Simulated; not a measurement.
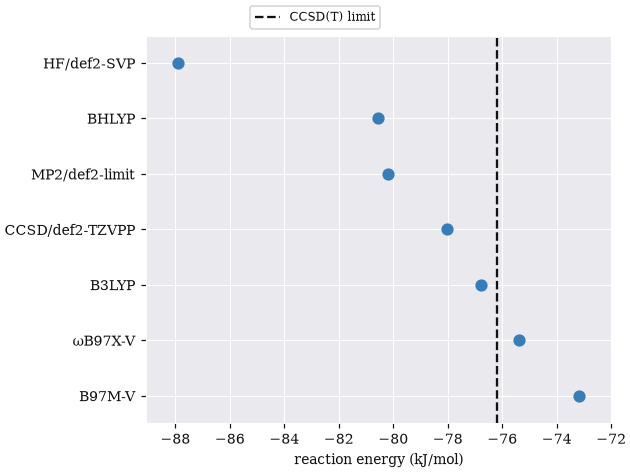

Electronic reaction energy of CH₇BNP (CB(N)P) + HBr (Br) → CH₅BBrN (CB(N)Br) + PH₃ (P) (SMILES in brackets) at several levels (functionals in def2-TZVPP unless a basis is named), isolated molecules at PBE0-D4 triple-zeta geometries, minima by their frequencies, no zero-point or thermal terms. The line is frozen-core CCSD(T) at the basis limit (MP2 extrapolated from triple and quadruple zeta, plus CCSD(T) less MP2 in a smaller set). No dispersion term is added to BHLYP and B3LYP. The distance of HF/def2-SVP and CCSD/def2-TZVPP to the limit includes basis error.

Q: What do zero-point energy and temperature add?

A: Zero-point change 2.8 kJ/mol; at 298.15 K and 1 bar the CCSD(T) limit plus thermal terms gives an enthalpy of reaction of −74.6 and a free energy of −75.3 kJ/mol (harmonic PBE0-D4 modes, ideal gas).

Q: What range do the values span, the line included?

A: From −87.9 kJ/mol (HF/def2-SVP) to −73.2 kJ/mol (B97M-V).

Known limits of this run: no scalar relativity up to krypton; outer-core shells are correlated without core-valence functions, which makes the correlated values less sure.
